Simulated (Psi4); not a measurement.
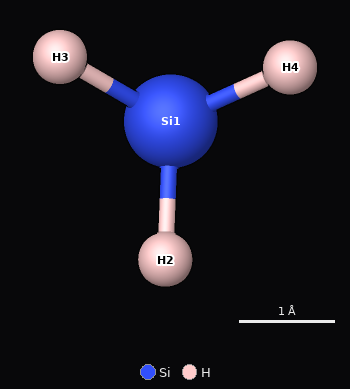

Figure 1. The input geometry (ball-and-stick view, seen on its broad side; atoms are numbered from 1 in the order of the input). Bond lengths as drawn: H–Si 1.49 Å.

SiH3: single-point calculation

The run: single-point calculation of SiH3, multiplicity 2. Method and program: PBE0/def2-TZVP, UKS, dispersion D4 (Psi4 1.11).

The input (h3si.inp)
```
memory 1.6 GB

molecule geom {
  0 2
  Si    -0.706500     0.881800    -0.390300
  H     -2.053000     0.410100    -0.813000
  H     -0.034300     1.540700    -1.540000
  H     -0.854500     1.855700     0.722100
  symmetry c1
}

set reference uks

energy("pbe0-d4/def2-TZVP")
```

Run as:
```bash
psi4 -n 1 h3si.inp h3si.out
```

Output
```
Psi4 1.11 release

   => Loading Basis Set <=

    Name: DEF2-TZVP
    Role: ORBITAL
    Keyword: BASIS

   => PBE0-D4(BJ,EEQ)ATM: Empirical Dispersion <=

        a1 =       0.400856
        a2 =       5.029288
       alp =      16.000000
        s6 =       1.000000
        s8 =       1.200655
        s9 =       1.000000
        ga =       3.000000
        gc =       2.000000
        wf =       6.000000

         ---------------------------------------------------------
                                   SCF
                              UKS Reference
                        1 Threads,   1525 MiB Core
         ---------------------------------------------------------

  ==> Geometry <==

    Molecular point group: c1
    Full point group: C1

    Geometry (in Angstrom), charge = 0, multiplicity = 2:

       Center              X                  Y                   Z               Mass
    ------------   -----------------  -----------------  -----------------  -----------------
         SI           0.026733025393    -0.037747434980     0.014954629309    27.976926534650
         H           -1.319766974607    -0.509447434980    -0.407745370691     1.007825032230
         H            0.698933025393     0.621152565020    -1.134745370691     1.007825032230
         H           -0.121266974607     0.936152565020     1.127354629309     1.007825032230

  Running in c1 symmetry.

  Rotational constants: A =      4.63006  B =      4.62430  C =      2.84247 [cm^-1]
  Rotational constants: A = 138805.57537  B = 138633.02165  C =  85215.18771 [MHz]
  Nuclear repulsion =   15.605041754617027

  Charge       = 0
  Multiplicity = 2
  Electrons    = 17
  Nalpha       = 9
  Nbeta        = 8

  ==> Algorithm <==

  SCF Algorithm Type is DF.
  DIIS enabled.
  MOM disabled.
  Fractional occupation disabled.
  Guess Type is SAD.
  Energy threshold   = 1.00e-06
  Density threshold  = 1.00e-06
  Integral threshold = 1.00e-12

  ==> Primary Basis <==

  Basis Set: DEF2-TZVP
    Blend: DEF2-TZVP
    Number of shells: 25
    Number of basis functions: 55
    Number of Cartesian functions: 60
    Spherical Harmonics?: true
    Max angular momentum: 3

  ==> DFT Potential <==

   => LibXC <=

    Version 7.1.2

   => Composite Functional: PBE0-D4BJEEQATM <=

    PBE0-d4bjeeqatm Hyb-GGA Exchange-Correlation Functional

    Deriv               =              1
    GGA                 =           TRUE
    Meta                =          FALSE

    Exchange Hybrid     =           TRUE
    MP2 Hybrid          =          FALSE

   => Exchange Functionals <=

    0.7500   Perdew, Burke & Ernzerhof

   => Exact (HF) Exchange <=

    0.2500               HF

   => Correlation Functionals <=

    1.0000   Perdew, Burke & Ernzerhof

   => LibXC Density Thresholds  <==

    XC_HYB_GGA_XC_PBEH:  1.00E-15

   => Molecular Quadrature <=

    Radial Scheme          =       TREUTLER
    Pruning Scheme         =           NONE
    Nuclear Scheme         =       TREUTLER

    Blocking Scheme        =         OCTREE
    BS radius alpha        =              1
    Pruning alpha          =              1
    Radial Points          =             75
    Spherical Points       =            302
    Total Points           =          87606
    Total Blocks           =            691
    Max Points             =            256
    Max Functions          =             55
    Weights Tolerance      =       1.00E-15

   => Loading Basis Set <=

    Name: (DEF2-TZVP AUX)
    Role: JKFIT
    Keyword: DF_BASIS_SCF

  ==> Integral Setup <==

  DFHelper Memory: AOs need 0.005 GiB; user supplied 0.988 GiB.
  SCF_SUBTYPE=INCORE selected. In-core MEM_DF algorithm will be used.
  Using in-core AOs.

  ==> MemDFJK: Density-Fitted J/K Matrices <==

    J tasked:                   Yes
    K tasked:                   Yes
    wK tasked:                   No
    Memory [MiB]:              1012
    Algorithm:                 Core
    Schwarz Cutoff:           1E-12
    Mask sparsity (%):       0.0000
    Fitting Condition:        1E-10

   => Auxiliary Basis Set <=

  Basis Set: (DEF2-TZVP AUX)
    Blend: DEF2-UNIVERSAL-JKFIT
    Number of shells: 56
    Number of basis functions: 182
    Number of Cartesian functions: 215
    Spherical Harmonics?: true
    Max angular momentum: 4

  Cached 100.0% of DFT collocation blocks in 0.129 [GiB].

  Minimum eigenvalue in the overlap matrix is 1.1667672649E-02.
  Reciprocal condition number of the overlap matrix is 2.5509693075E-03.
    Using symmetric orthogonalization.

  ==> Pre-Iterations <==

  SCF Guess: Superposition of Atomic Densities via on-the-fly atomic UHF (no occupation information).

   -------------------------
    Irrep   Nso     Nmo
   -------------------------
     A         55      55
   -------------------------
    Total      55      55
   -------------------------

  ==> Iterations <==

                           Total Energy        Delta E     RMS |[F,P]|

   @DF-UKS iter SAD:  -290.73514150324309   -2.90735e+02   0.00000e+00
   @DF-UKS iter   1:  -291.07685656172458   -3.41715e-01   5.32242e-03 DIIS/ADIIS
   @DF-UKS iter   2:  -291.10083730429722   -2.39807e-02   3.10290e-03 DIIS/ADIIS
   @DF-UKS iter   3:  -291.10945689812075   -8.61959e-03   1.61620e-04 DIIS/ADIIS
   @DF-UKS iter   4:  -291.10950778090546   -5.08828e-05   4.69393e-05 DIIS
   @DF-UKS iter   5:  -291.10951356979371   -5.78889e-06   1.01761e-05 DIIS
   @DF-UKS iter   6:  -291.10951394602176   -3.76228e-07   1.49571e-06 DIIS
   @DF-UKS iter   7:  -291.10951395831091   -1.22891e-08   3.92948e-07 DIIS
  Energy and wave function converged.

  ==> Post-Iterations <==

   Electrons on quadrature grid:
      Nalpha   =    8.9999990797 ; deviation = -9.203e-07
      Nbeta    =    7.9999994507 ; deviation = -5.493e-07
      Ntotal   =   16.9999985304 ; deviation = -1.470e-06

   @Spin Contamination Metric:   2.778933914E-03
   @S^2 Expected:                7.500000000E-01
   @S^2 Observed:                7.527789339E-01
   @S   Expected:                5.000000000E-01
   @S   Observed:                5.000000000E-01

    Orbital Energies [Eh]
    ---------------------

    Alpha Occupied:

       1A    -66.254916     2A     -5.336947     3A     -3.675205
       4A     -3.668444     5A     -3.668433     6A     -0.557299
       7A     -0.368565     8A     -0.368033     9A     -0.240880

    Alpha Virtual:

      10A      0.032876    11A      0.033301    12A      0.050352
      13A      0.154622    14A      0.170901    15A      0.170994
      16A      0.183748    17A      0.183815    18A      0.189278
      19A      0.309231    20A      0.309450    21A      0.356013
      22A      0.422340    23A      0.559011    24A      0.559593
      25A      0.890191    26A      0.914911    27A      0.915016
      28A      0.951040    29A      0.951042    30A      0.960942
      31A      0.979392    32A      1.020214    33A      1.020558
      34A      1.097524    35A      1.098040    36A      1.172770
      37A      1.253917    38A      1.347976    39A      1.348341
      40A      1.795186    41A      1.843545    42A      1.844889
      43A      1.952950    44A      1.954705    45A      2.036002
      46A      2.284094    47A      2.329372    48A      2.329582
      49A      2.575150    50A      2.807690    51A      2.809740
      52A      6.057400    53A      6.169472    54A      6.170841
      55A     10.288294

    Beta Occupied:

       1A    -66.251121     2A     -5.332163     3A     -3.665620
       4A     -3.665611     5A     -3.663107     6A     -0.533114
       7A     -0.361545     8A     -0.361029

    Beta Virtual:

       9A     -0.097423    10A      0.051581    11A      0.052032
      12A      0.063715    13A      0.177383    14A      0.177462
      15A      0.187473    16A      0.211122    17A      0.211267
      18A      0.229487    19A      0.325163    20A      0.325433
      21A      0.381781    22A      0.435773    23A      0.574480
      24A      0.575051    25A      0.893341    26A      0.949091
      27A      0.949222    28A      0.971365    29A      0.971379
      30A      0.996491    31A      1.005456    32A      1.033742
      33A      1.034102    34A      1.127586    35A      1.128092
      36A      1.203769    37A      1.289531    38A      1.362047
      39A      1.362430    40A      1.805747    41A      1.847934
      42A      1.849280    43A      1.967300    44A      1.969064
      45A      2.043454    46A      2.291958    47A      2.335468
      48A      2.335682    49A      2.579781    50A      2.812355
      51A      2.814418    52A      6.082831    53A      6.175873
      54A      6.177237    55A     10.298671

    Final Occupation by Irrep:
              A
    DOCC [     8 ]
    SOCC [     1 ]
    NA   [     9 ]
    NB   [     8 ]

  @DF-UKS Final Energy:  -291.10951395831091

   => Energetics <=

    Nuclear Repulsion Energy =             15.6050417546170266
    One-Electron Energy =                -433.7591811405407043
    Two-Electron Energy =                 143.5542748967646958
    DFT Exchange-Correlation Energy =     -16.5086184712413306
    Empirical Dispersion Energy =          -0.0010309979106413
    VV10 Nonlocal Energy =                  0.0000000000000000
    Total Energy =                       -291.1095139583109130

  UHF NO Occupations:
  HONO-2 :    7  A 1.9997822
  HONO-1 :    8  A 1.9990450
  HONO-0 :    9  A 1.0000000
  LUNO+0 :   10  A 0.0009550
  LUNO+1 :   11  A 0.0002178
  LUNO+2 :   12  A 0.0002159
  LUNO+3 :   13  A 0.0000009

Computation Completed

Properties will be evaluated at   0.000000,   0.000000,   0.000000 [a0]

Properties computed using the SCF density matrix

 Multipole Moments:

 ------------------------------------------------------------------------------------
     Multipole            Electronic (a.u.)      Nuclear  (a.u.)        Total (a.u.)
 ------------------------------------------------------------------------------------

 L = 1.  Multiply by 2.5417464519 to convert [e a0] to [Debye]
 Dipole X            :          0.7250803           -0.6951142            0.0299661
 Dipole Y            :         -1.0202098            0.9815117           -0.0386981
 Dipole Z            :          0.4051611           -0.3888514            0.0163097
 Magnitude           :                                                    0.0515899

 ------------------------------------------------------------------------------------

	total time  =          4 seconds =       0.07 minutes

    Psi4 run time: 0:00:03.83
```

Key numbers

```csv
quantity,value
outcome,converged
total energy,−291.109514 hartree
dispersion energy,−0.001031 hartree
basis functions,55
⟨S²⟩,0.753
dipole moment,0.13 D
hardware,"1 thread of Intel Xeon (Granite Rapids), 64 GiB of memory available, shared host"
wall time,5.1 s
peak memory,0.34 GiB
```
